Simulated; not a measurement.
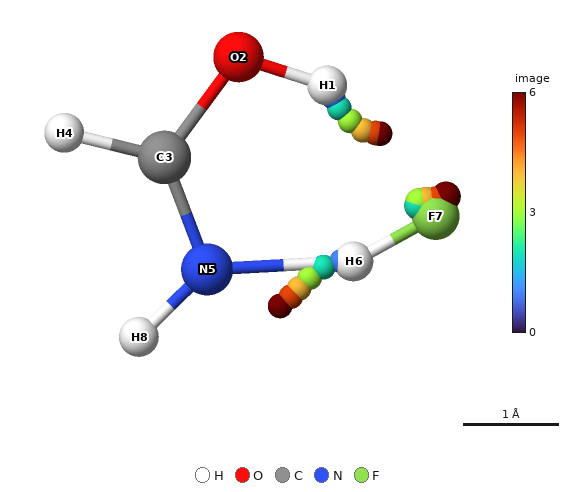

A search for the minimum-energy path of CH$_{4}$FNO by the nudged elastic band. Images are numbered from 0 (start) to 6 (end). The start is drawn whole; smaller spheres mark the moving atoms (H, F) in the later images, joined by lines and coloured by the number of the image. Style: ball-and-stick. Shown face on.

These are results of RKS PBE0-D4/def2-SVP, not measurements.

The input:
```yaml
crystal:
  periodic: [false, false, false]
  atoms:
    - {symbol: H, position_ang: [-1.162048, -0.697365, 0.431551]}
    - {symbol: O, position_ang: [-0.489855, -1.313045, 0.060522]}
    - {symbol: C, position_ang: [0.552474, -0.606763, -0.317090]}
    - {symbol: H, position_ang: [1.341483, -1.228726, -0.740807]}
    - {symbol: N, position_ang: [0.610071, 0.656079, -0.192086]}
    - {symbol: H, position_ang: [-0.712070, 1.131710, 0.450445]}
    - {symbol: F, position_ang: [-1.613557, 0.997156, 0.833781]}
    - {symbol: H, position_ang: [1.473602, 1.060952, -0.526416]}
basis:
  gaussian: {orbitals: def2-SVP}
hamiltonian: {xc: pbe0, dispersion: d4}
neb:
  images: 5
  climbing: true
  max_iterations: 40
  initial_path: idpp
  final_atoms:
    - {symbol: H, position_ang: [-1.516995, -0.313227, 0.634754]}
    - {symbol: O, position_ang: [-0.456542, -1.307881, 0.046349]}
    - {symbol: C, position_ang: [0.523070, -0.668429, -0.311460]}
    - {symbol: H, position_ang: [1.393584, -1.172399, -0.757190]}
    - {symbol: N, position_ang: [0.646368, 0.655846, -0.208176]}
    - {symbol: H, position_ang: [-0.116055, 1.188054, 0.193075]}
    - {symbol: F, position_ang: [-1.951698, 0.497170, 0.923934]}
    - {symbol: H, position_ang: [1.478368, 1.120866, -0.521385]}
```

Command:
```bash
dft run in.yaml --threads 2 --pin off --events-out ev --progress --plain --max-ram 4352MiB
```

### Describe the path and its energy.

Breaking: H1–O2 (0.98 → 1.08 at the top → 1.57 Å), H6–F7 (0.99 → 1.20 at the top → 2.09 Å). Forming: H1–F7 (1.80 → 1.33 at the top → 0.96 Å). Forward barrier 0.09 eV, backward barrier 0.52 eV, with image 2 at the top; the reaction energy is −0.43 eV. Image 5 lies below both ends, at −0.44 eV, so an end isn't at the bottom of its valley. The band converged in 8 iterations. The largest component of the band force went from 2.8 to 0.032 eV/Å. The climbing image converged on the top of the path. Its curvatures weren't checked. The largest force component is 0.48 eV/Å at the start and 0.35 eV/Å at the end; unless such forces sit on atoms held in place, that end is no minimum, and the barrier measured from it can be far off.

Cost: 45 s on 2 threads of Intel Xeon 6975P-C, with other jobs on the host.
